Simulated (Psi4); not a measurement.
## Run report: SiH2F, single-point calculation

System: SiH2F, multiplicity 2.
Method: M06-2X/def2-SVP, UKS (Psi4 1.11).

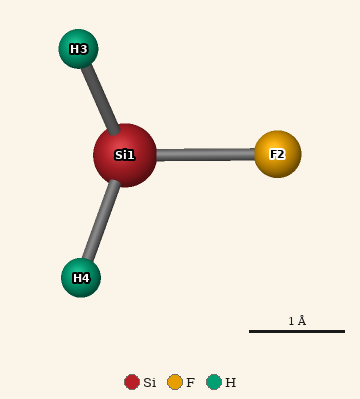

The input geometry (ball-and-stick view, seen at a tilt; atoms are numbered from 1 in the order of the input). Bond lengths as drawn: F–Si 1.60 Å and H–Si 1.49 Å.

**Input file (calc.dat)**
```
memory 1600 mb

molecule {
  0 2
  Si
  F 1 r2
  H 1 r3 2 a3
  H 1 r4 3 a4 2 d4

  r2 = 1.604801
  r3 = 1.487365
  a3 = 108.06599
  r4 = 1.485256
  a4 = 109.31945
  d4 = 117.36461
  units angstrom
  symmetry c1
}

set globals {
  basis     def2-SVP
  reference uks
}

energy_value, wavefunction = energy('m06-2x', return_wfn=True)
print_variables()
```

Machine: 1 thread of Intel Xeon (Sapphire Rapids), 32 GiB of memory available, shared host.

Run as:
```bash
psi4 -n 1 calc.dat calc.out
```

**Log**
```
Psi4 1.11 release

   => Loading Basis Set <=

    Name: DEF2-SVP
    Role: ORBITAL
    Keyword: BASIS

         ---------------------------------------------------------
                                   SCF
                              UKS Reference
                        1 Threads,   1525 MiB Core
         ---------------------------------------------------------

  ==> Geometry <==

    Molecular point group: c1
    Full point group: C1

    Geometry (in Angstrom), charge = 0, multiplicity = 2:

       Center              X                  Y                   Z               Mass
    ------------   -----------------  -----------------  -----------------  -----------------
         SI           0.025607117589    -0.015369006897    -0.603378085124    27.976926534650
         F            0.025607117589    -0.015369006897     1.001422914876    18.998403162730
         H            0.025607117589     1.398668865123    -1.064628060430     1.007825032230
         H           -1.219170239058    -0.682310228453    -1.063491250447     1.007825032230

  Running in c1 symmetry.

  Rotational constants: A =      4.32016  B =      0.51808  C =      0.48775 [cm^-1]
  Rotational constants: A = 129515.25832  B =  15531.74539  C =  14622.24708 [MHz]
  Nuclear repulsion =   55.541311743957870

  Charge       = 0
  Multiplicity = 2
  Electrons    = 25
  Nalpha       = 13
  Nbeta        = 12

  ==> Algorithm <==

  SCF Algorithm Type is DF.
  DIIS enabled.
  MOM disabled.
  Fractional occupation disabled.
  Guess Type is SAD.
  Energy threshold   = 1.00e-06
  Density threshold  = 1.00e-06
  Integral threshold = 1.00e-12

  ==> Primary Basis <==

  Basis Set: DEF2-SVP
    Blend: DEF2-SVP
    Number of shells: 20
    Number of basis functions: 42
    Number of Cartesian functions: 44
    Spherical Harmonics?: true
    Max angular momentum: 2

  ==> DFT Potential <==

   => LibXC <=

    Version 7.1.2

   => Composite Functional: M06-2X <=

    Deriv               =              1
    GGA                 =           TRUE
    Meta                =           TRUE

    Exchange Hybrid     =           TRUE
    MP2 Hybrid          =          FALSE

   => Exchange Functionals <=

    1.0000   XC_HYB_MGGA_X_M06_2X

   => Exact (HF) Exchange <=

    0.5400               HF

   => Correlation Functionals <=

    1.0000   XC_MGGA_C_M06_2X

   => LibXC Density Thresholds  <==

    XC_MGGA_C_M06_2X:  1.00E-12
    XC_HYB_MGGA_X_M06_2X:  1.00E-15

   => Molecular Quadrature <=

    Radial Scheme          =       TREUTLER
    Pruning Scheme         =           NONE
    Nuclear Scheme         =       TREUTLER

    Blocking Scheme        =         OCTREE
    BS radius alpha        =              1
    Pruning alpha          =              1
    Radial Points          =             75
    Spherical Points       =            302
    Total Points           =          87266
    Total Blocks           =            699
    Max Points             =            255
    Max Functions          =             42
    Weights Tolerance      =       1.00E-15

   => Loading Basis Set <=

    Name: (DEF2-SVP AUX)
    Role: JKFIT
    Keyword: DF_BASIS_SCF

  ==> Integral Setup <==

  DFHelper Memory: AOs need 0.004 GiB; user supplied 0.881 GiB.
  SCF_SUBTYPE=INCORE selected. In-core MEM_DF algorithm will be used.
  Using in-core AOs.

  ==> MemDFJK: Density-Fitted J/K Matrices <==

    J tasked:                   Yes
    K tasked:                   Yes
    wK tasked:                   No
    Memory [MiB]:               902
    Algorithm:                 Core
    Schwarz Cutoff:           1E-12
    Mask sparsity (%):       0.1134
    Fitting Condition:        1E-10

   => Auxiliary Basis Set <=

  Basis Set: (DEF2-SVP AUX)
    Blend: DEF2-UNIVERSAL-JKFIT
    Number of shells: 75
    Number of basis functions: 241
    Number of Cartesian functions: 288
    Spherical Harmonics?: true
    Max angular momentum: 4

  Cached 100.0% of DFT collocation blocks in 0.236 [GiB].

  Minimum eigenvalue in the overlap matrix is 2.7121237916E-02.
  Reciprocal condition number of the overlap matrix is 7.4221466365E-03.
    Using symmetric orthogonalization.

  ==> Pre-Iterations <==

  SCF Guess: Superposition of Atomic Densities via on-the-fly atomic UHF (no occupation information).

   -------------------------
    Irrep   Nso     Nmo
   -------------------------
     A         42      42
   -------------------------
    Total      42      42
   -------------------------

  ==> Iterations <==

                           Total Energy        Delta E     RMS |[F,P]|

   @DF-UKS iter SAD:  -389.82010599282120   -3.89820e+02   0.00000e+00
   @DF-UKS iter   1:  -390.26496728161015   -4.44861e-01   7.06720e-03 ADIIS/DIIS
   @DF-UKS iter   2:  -390.26186827621967    3.09901e-03   7.99863e-03 ADIIS/DIIS
   @DF-UKS iter   3:  -390.29718721531310   -3.53189e-02   4.34208e-04 ADIIS/DIIS
   @DF-UKS iter   4:  -390.29739359580640   -2.06380e-04   7.60431e-05 DIIS
   @DF-UKS iter   5:  -390.29740706551490   -1.34697e-05   1.77282e-05 DIIS
   @DF-UKS iter   6:  -390.29740775662299   -6.91108e-07   4.89303e-06 DIIS
   @DF-UKS iter   7:  -390.29740783053865   -7.39157e-08   1.13449e-06 DIIS
   @DF-UKS iter   8:  -390.29740783507521   -4.53656e-09   2.82851e-07 DIIS
  Energy and wave function converged.

  ==> Post-Iterations <==

   Electrons on quadrature grid:
      Nalpha   =   13.0000026447 ; deviation = 2.645e-06
      Nbeta    =   12.0000022424 ; deviation = 2.242e-06
      Ntotal   =   25.0000048871 ; deviation = 4.887e-06

   @Spin Contamination Metric:   1.641671671E-03
   @S^2 Expected:                7.500000000E-01
   @S^2 Observed:                7.516416717E-01
   @S   Expected:                5.000000000E-01
   @S   Observed:                5.000000000E-01

    Orbital Energies [Eh]
    ---------------------

    Alpha Occupied:

       1A    -67.060477     2A    -25.237871     3A     -5.598308
       4A     -3.914205     5A     -3.910070     6A     -3.907543
       7A     -1.301841     8A     -0.642849     9A     -0.542555
      10A     -0.537143    11A     -0.517271    12A     -0.410035
      13A     -0.274307

    Alpha Virtual:

      14A      0.047252    15A      0.104055    16A      0.128930
      17A      0.206741    18A      0.340748    19A      0.376883
      20A      0.463783    21A      0.490824    22A      0.492107
      23A      0.535076    24A      0.536899    25A      0.644783
      26A      0.899600    27A      0.952579    28A      1.321144
      29A      1.321621    30A      1.327798    31A      1.495601
      32A      1.550272    33A      1.622350    34A      1.704443
      35A      1.796452    36A      2.016131    37A      2.152128
      38A      3.156019    39A      3.162519    40A      3.232608
      41A      3.248414    42A      3.610017

    Beta Occupied:

       1A    -67.055546     2A    -25.235469     3A     -5.594255
       4A     -3.908452     5A     -3.905665     6A     -3.902087
       7A     -1.295937     8A     -0.625310     9A     -0.533889
      10A     -0.523610    11A     -0.501035    12A     -0.399896

    Beta Virtual:

      13A     -0.078736    14A      0.052725    15A      0.116719
      16A      0.129056    17A      0.180597    18A      0.335046
      19A      0.368704    20A      0.469864    21A      0.510383
      22A      0.512554    23A      0.539262    24A      0.550186
      25A      0.667749    26A      0.915177    27A      0.971188
      28A      1.321679    29A      1.321880    30A      1.334611
      31A      1.502983    32A      1.554841    33A      1.628371
      34A      1.711679    35A      1.794772    36A      2.034353
      37A      2.174536    38A      3.159679    39A      3.166527
      40A      3.238542    41A      3.250482    42A      3.613516

    Final Occupation by Irrep:
              A
    DOCC [    12 ]
    SOCC [     1 ]
    NA   [    13 ]
    NB   [    12 ]

  @DF-UKS Final Energy:  -390.29740783507521

   => Energetics <=

    Nuclear Repulsion Energy =             55.5413117439578699
    One-Electron Energy =                -651.8723924148619062
    Two-Electron Energy =                 221.3029101037494968
    DFT Exchange-Correlation Energy =     -15.2692372679206407
    Empirical Dispersion Energy =           0.0000000000000000
    VV10 Nonlocal Energy =                  0.0000000000000000
    Total Energy =                       -390.2974078350752052

  UHF NO Occupations:
  HONO-2 :   11  A 1.9998924
  HONO-1 :   12  A 1.9994104
  HONO-0 :   13  A 1.0000000
  LUNO+0 :   14  A 0.0005896
  LUNO+1 :   15  A 0.0001076
  LUNO+2 :   16  A 0.0000727
  LUNO+3 :   17  A 0.0000348

Computation Completed

Properties will be evaluated at   0.000000,   0.000000,   0.000000 [a0]

Properties computed using the SCF density matrix

 Multipole Moments:

 ------------------------------------------------------------------------------------
     Multipole            Electronic (a.u.)      Nuclear  (a.u.)        Total (a.u.)
 ------------------------------------------------------------------------------------

 L = 1.  Multiply by 2.5417464519 to convert [e a0] to [Debye]
 Dipole X            :          1.2039844           -1.1425273            0.0614571
 Dipole Y            :         -0.7236633            0.6857277           -0.0379356
 Dipole Z            :          2.4069689           -2.9528979           -0.5459290
 Magnitude           :                                                    0.5506856

 ------------------------------------------------------------------------------------

	total time  =          3 seconds =       0.05 minutes

  Variable Map:
  ----------------------------------------------------------------------------
  "CURRENT ENERGY"              =>    -390.297407835075
  "CURRENT REFERENCE ENERGY"    =>    -390.297407835075
  "DD SOLVATION ENERGY"         =>       0.000000000000
  "DFT FUNCTIONAL TOTAL ENERGY" =>    -390.297407835075
  "DFT TOTAL ENERGY"            =>    -390.297407835075
  "DFT VV10 ENERGY"             =>       0.000000000000
  "DFT XC ENERGY"               =>     -15.269237267921
  "GRID ELECTRONS ALPHA"        =>      13.000002644678
  "GRID ELECTRONS BETA"         =>      12.000002242446
  "GRID ELECTRONS TOTAL"        =>      25.000004887124
  "NUCLEAR REPULSION ENERGY"    =>      55.541311743958
  "ONE-ELECTRON ENERGY"         =>    -651.872392414862
  "PCM POLARIZATION ENERGY"     =>       0.000000000000
  "PE ENERGY"                   =>       0.000000000000
  "SCF ITERATION ENERGY"        =>    -390.297407835075
  "SCF ITERATIONS"              =>       8.000000000000
  "SCF TOTAL ENERGY"            =>    -390.297407835075
  "TWO-ELECTRON ENERGY"         =>     221.302910103749
  "XC GRID RADIAL POINTS"       =>      75.000000000000
  "XC GRID SPHERICAL POINTS"    =>     302.000000000000
  "XC GRID TOTAL POINTS"        =>   87266.000000000000

  Array Variable Map:
  ----------------------------------------------------------------------------
  "CURRENT DIPOLE"              =>       0.061457060273 ... -0.545929023977 1 by 3
  "SCF DIPOLE"                  =>       0.061457060273 ... -0.545929023977 1 by 3
  "SCF TOTAL ENERGIES"          =>    -389.820105992821 ... -390.297407835075 1 by 9

    Psi4 run time: 0:00:03.09
```

**Summary**

```csv
quantity,value
outcome,converged
total energy,−390.297408 hartree
basis functions,42
⟨S²⟩,0.752
dipole moment,1.40 D
wall time,4.2 s
peak memory,0.44 GiB
```
